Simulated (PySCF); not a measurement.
System: C5H4BrFO2 (SMILES O=CO/C=C(Br)\C=C\F).

The calculation's input:

```
{"job": {"xc": "PBE0", "basis": "pcSseg-1", "kind": "nmr", "pop": true}, "charge": 0, "multiplicity": 1}
O      3.534039     0.156123    -0.444586
C      2.631264     0.792844    -0.890152
O      1.330185     0.617998    -0.630044
C      0.974029    -0.387878     0.233065
C     -0.310987    -0.614400     0.533936
Br    -0.665528    -2.035073     1.741102
C     -1.420314     0.137625     0.009067
C     -2.696611    -0.083398     0.307629
F     -3.665062     0.661730    -0.224421
H      2.727600     1.633980    -1.592987
H      1.792555    -0.967515     0.640382
H     -1.156678     0.932158    -0.674725
H     -3.078879    -0.843707     0.974008
```

Run with:

```sh
OMP_NUM_THREADS=1 python ens_run.py task.json out
```

Geometry: GFN2-xTB.

All numbers below come from PySCF, PBE0/pcSseg-1, SCF density, gas phase, non-relativistic.

Q: Predict the electron density and electron localisation function between the atoms.

A: C–O (1.19 Å): ρ at the midpoint is about 3.4 e/Å³; the ELF peaks at about 0.85 between the atoms (a multiple bond).
C–C (1.33 Å): ρ at the midpoint is about 2.3 e/Å³; the ELF peaks at about 0.95 between the atoms: a multiple bond.
C–F (1.33 Å): the density is about 2.3 e/Å³ at the midpoint; the ELF peaks at about 0.85 between the atoms (a polar covalent bond).
C–Br (1.90 Å): ρ at the midpoint is about 1.1 e/Å³; the ELF peaks at about 0.90 between the atoms; localised, covalent bonding.

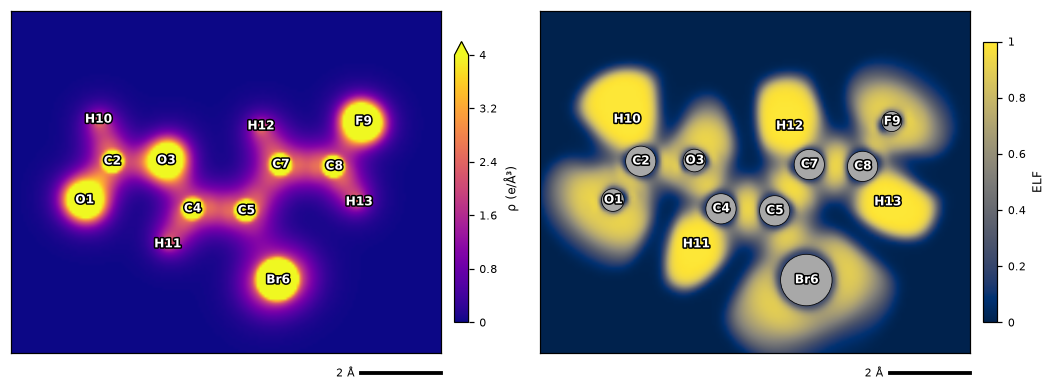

Computed electron density and electron localisation function on the molecular plane, in this order. Grey discs cover the atomic cores in the ELF map. 

The PBE0/pcSseg-1 NMR shielding run behind this (13 atoms in its input) took 1.9 min on one thread of Intel Xeon at 2.5 GHz, with a peak memory of 0.99 GiB. The host was shared, so the time is rough.
